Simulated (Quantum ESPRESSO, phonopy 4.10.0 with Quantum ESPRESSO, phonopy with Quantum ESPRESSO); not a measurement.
# MoS2, 1 layer: phonons by finite displacements, part 2 of 2

How does MoS2, 1 layer vibrate?

Quantum ESPRESSO 7.5; DFT LDA, plane waves, GBRV ultrasoft pseudopotentials (first level; the others are named where they enter).

So far. Step 4 (Force constants by phonopy, Quantum ESPRESSO LDA (own …): The lowest mode on the 3×3×1 mesh, acoustic ones at Γ apart, lies at 130 cm⁻¹.

**7. Force constants by phonopy, Quantum ESPRESSO PBEsol (own cell) (continued)**

Level of this step: DFT PBEsol, plane waves, GBRV ultrasoft pseudopotentials (phonopy 4.10.0 with Quantum ESPRESSO).

Frequencies (cm⁻¹) at each irreducible wavevector; negative means imaginary. Frequencies by wavevector:

```tsv
q (fractions)	star	mode 1	mode 2	mode 3	mode 4	mode 5	mode 6	mode 7	mode 8	mode 9
0 0 0	1	0	0	0	286.1	286.1	386	386	406.8	472.5
0.3333 0 0	6	128.6	137.7	213.6	303	335.4	353.8	374.1	405.8	412
0.3333 0.3333 0	2	180.7	185.1	234.7	323.8	336.7	337	377.7	384.1	396
```

Phonopy, no LO-TO term. The phonon branches at the labelled points (cm⁻¹):

```tsv
point	branch 1	branch 2	branch 3	branch 4	branch 5	branch 6	branch 7	branch 8	branch 9
Γ	0	0	0	286	286	386	386	407	472
M	160	169	235	310	332	354	368	391	408
K	181	185	235	324	337	337	378	384	396
Γ	0	0	0	286	286	386	386	407	472
```

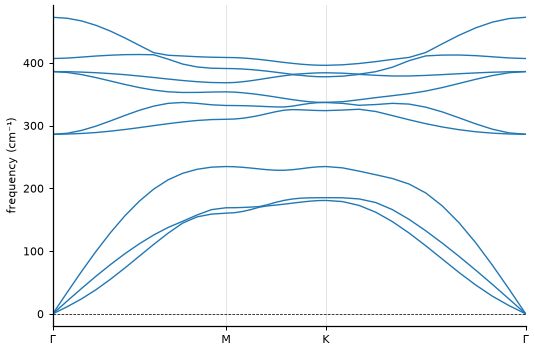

Phonon branches along the path.

The phonon density of states has structure finer than the step of the table below, so its rows give means over 25 cm⁻¹, whole bins alone (the curve runs from -10 to 497 cm⁻¹). Peaks (cm⁻¹: height): Mo 171.6: 0.0213, 229.0: 0.0217, 378.8: 0.0372, 410.6: 0.0188; S 168.5: 0.0138, 229.0: 0.0122, 334.2: 0.0722, 350.1: 0.0477, 378.8: 0.0511, 410.6: 0.0607.

Phonopy on the run's constants, 21x21x1 mesh, Gaussian sigma 3.6 cm-1. Phonon density of states against wavenumber; means over each step; values in 1/cm⁻¹/cell:

```tsv
wavenumber (cm⁻¹)	Mo	S
25	0.00158	0.00109
50	0.00292	0.00211
75	0.00399	0.00293
100	0.00543	0.00404
125	0.00782	0.00574
150	0.0135	0.00953
175	0.0182	0.0105
200	0.00519	0.00247
225	0.0140	0.00764
250	5.3e-4	2.8e-4
275	1.5e-6	0.00229
300	1.4e-4	0.0281
325	4.0e-4	0.0450
350	0.00150	0.0348
375	0.0219	0.0329
400	0.0152	0.0351
425	0.00473	0.0112
450	0.00205	0.00299
475	7.1e-4	0.00106
```

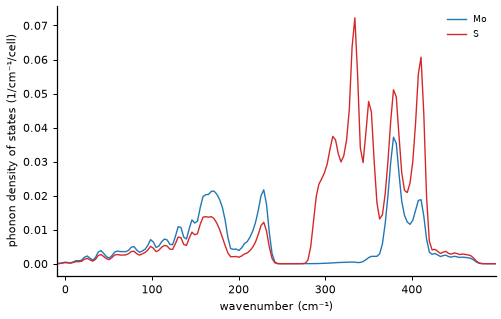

Phonon density of states against wavenumber.

Harmonic thermodynamic functions per atom, summed by phonopy over a mesh off the zone centre; melting is ignored. Thermodynamic functions:

```tsv
T (K)	F_vib (meV/atom)	S (J/mol-atom/K)	C_V (J/mol-atom/K)
0	54.72	0	0
50	54.5	1.274	2.492
100	53.03	4.643	8.113
200	43.7	13.42	17.12
300	25.63	21.18	20.87
400	0.32	27.44	22.51
500	-30.86	32.56	23.34
600	-66.89	36.86	23.81
700	-107.1	40.55	24.1
800	-150.8	43.79	24.3
900	-197.7	46.66	24.43
1000	-247.4	49.24	24.53
```

The highest optical mode at Γ goes from 478 cm⁻¹ in the first level to 473 cm⁻¹, in a cell 1.3 % larger, which alone would push it that way.

**8. Side by side: Quantum ESPRESSO LDA GBRV ultrasoft 40 (own cell) and Quantum ESPRESSO PBEsol GBRV ultrasoft 40 (own cell)**

Modes are matched by rank at each shared wavevector, so modes of unlike symmetry can be paired where their order differs.

Numbers from this step:

| Item | Value |
| --- | --- |
| root-mean-square difference | 5.08 cm⁻¹ |
| largest difference | 7.65 cm⁻¹ |
| root-mean-square difference on the path | 4.8 cm⁻¹ |
| largest difference on the path | 7.7 cm⁻¹ |

The 12 of 24 modes that differ most. Frequencies side by side:

```tsv
q (reciprocal lattice)	mode	Quantum ESPRESSO LDA GBRV ultrasoft 40 (own cell) (cm⁻¹)	Quantum ESPRESSO PBEsol GBRV ultrasoft 40 (own cell) (cm⁻¹)
0 0 0	6	392.6	386
0 0 0	7	392.6	386
0 0 0	8	411.9	406.8
0 0 0	9	478.1	472.5
0.3333 0 0	6	358.8	353.8
0.3333 0 0	7	380.2	374.1
0.3333 0 0	8	412	405.8
0.3333 0 0	9	418.6	412
0.3333 0.3333 0	4	329.5	323.8
0.3333 0.3333 0	7	384.2	377.7
0.3333 0.3333 0	8	391.8	384.1
0.3333 0.3333 0	9	402.9	396
```

Lines: Quantum ESPRESSO LDA GBRV ultrasoft 40 (own cell). The phonon branches at the labelled points (cm⁻¹):

```tsv
point	branch 1	branch 2	branch 3	branch 4	branch 5	branch 6	branch 7	branch 8	branch 9
Γ	0	0	0	290	290	393	393	412	478
M	162	170	238	314	337	358	374	397	416
K	181	188	237	330	341	342	384	392	403
Γ	0	0	0	290	290	393	393	412	478
```

The same for Quantum ESPRESSO PBEsol GBRV ultrasoft 40 (own cell):

```tsv
point	branch 1	branch 2	branch 3	branch 4	branch 5	branch 6	branch 7	branch 8	branch 9
Γ	0	0	0	286	286	386	386	407	472
M	160	169	235	310	332	354	368	391	408
K	181	185	235	324	337	337	378	384	396
Γ	0	0	0	286	286	386	386	407	472
```

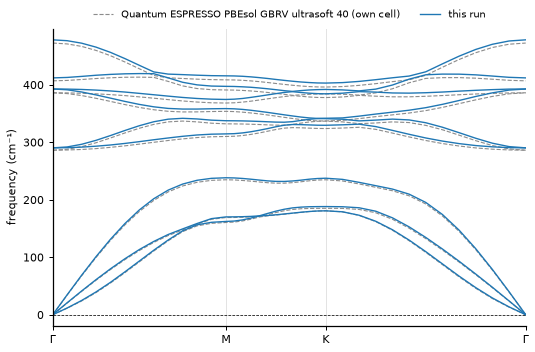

Phonon branches along the path; dashed: Quantum ESPRESSO PBEsol GBRV ultrasoft 40 (own cell).

Differences on the mesh leave out the acoustic modes at Γ and count each listed wavevector once.

The largest difference on the solved modes is 7.7 cm⁻¹, 1.6 % of the first level's highest frequency, between 392 and 384 cm⁻¹ as paired by rank.

**9. All levels side by side**

Results and cost are set side by side.

No LO-TO term in any row. Ladder, by row:

```tsv
level	volume (Å³/atom)	highest (cm⁻¹)	mean (cm⁻¹)	softest on the mesh (cm⁻¹)	zero-point energy (eV/cell)	CPU time (s)	supercell
Quantum ESPRESSO LDA GBRV ultrasoft 40 (own cell)	50.94	478.1	298.7	129.9	0.1666	8533	3x3x1
Quantum ESPRESSO PBEsol GBRV ultrasoft 40 (own cell)	51.59	472.5	294.3	128.6	0.1642	7872	3x3x1
```

The highest mode spans 472.5 to 478.1 cm⁻¹ over the rows.

**10. What came out**

| Property | Result |
| --- | --- |
| space group after relaxation | P-6m2 |
| highest optical zone-centre mode (no LO-TO term) (first level) | 478.1 cm⁻¹ |
| lowest mode on the q mesh (acoustic ones at the zone centre apart) (first level) | 129.9 cm⁻¹ |
| zero-point energy per atom (first level) | 55.5 meV |
| heat capacity at 300 K (first level) | 20.8 J/(mol atoms K) |
| highest frequency, Quantum ESPRESSO LDA GBRV ultrasoft 40 (own cell) | 478.1 cm⁻¹ |
| highest frequency, Quantum ESPRESSO PBEsol GBRV ultrasoft 40 (own cell) | 472.5 cm⁻¹ |

**Reading.** Each in its own relaxed cell, Quantum ESPRESSO PBEsol GBRV ultrasoft 40 misses Quantum ESPRESSO LDA GBRV ultrasoft 40 by 1.1 % of its highest frequency (root mean square). With Quantum ESPRESSO LDA, MoS2 is stable on the wavevectors solved, and its spectrum reaches 478 cm⁻¹. Where modes are paired by rank, a crossing of modes can hide larger changes than these shares show. These are harmonic frequencies at zero temperature: anharmonic shifts and linewidths and thermal expansion are left out. The sheet is repeated along c with vacuum between and no cut of the Coulomb interaction; the bending branch near Γ is rough. The cell holds a single layer. Volumes include the vacuum, so their changes are changes of area.

Measured cost of this study's runs, whether or not they are used above (Quantum ESPRESSO, MoS2), all on 4 threads of Arm Neoverse V2, shared host:

| run | level | atoms | k-mesh | supercell | wall time |
| --- | --- | --- | --- | --- | --- |
| relax cell and atoms | LDA | 3 | 9×9×1 | – | 1.9 min |
| forces on displaced supercells | LDA | 3 in the unit cell | 3×3×1 | 3×3×1 | 34 min |
| forces on displaced supercells | PBEsol | 3 in the unit cell | 3×3×1 | 3×3×1 | 31 min |

[Host names and launcher messages were left out of these logs when they were recorded.]

[Logs are printed without paths, hosts, clocks, repeated set-up lines and the standing remarks that a program may print on its own settings, such as how far it seeks lower states.]

[Hosts, paths, dates, database ids (printed as entryN), source tags and the programs' standing remarks are cut or masked in the printed files.]
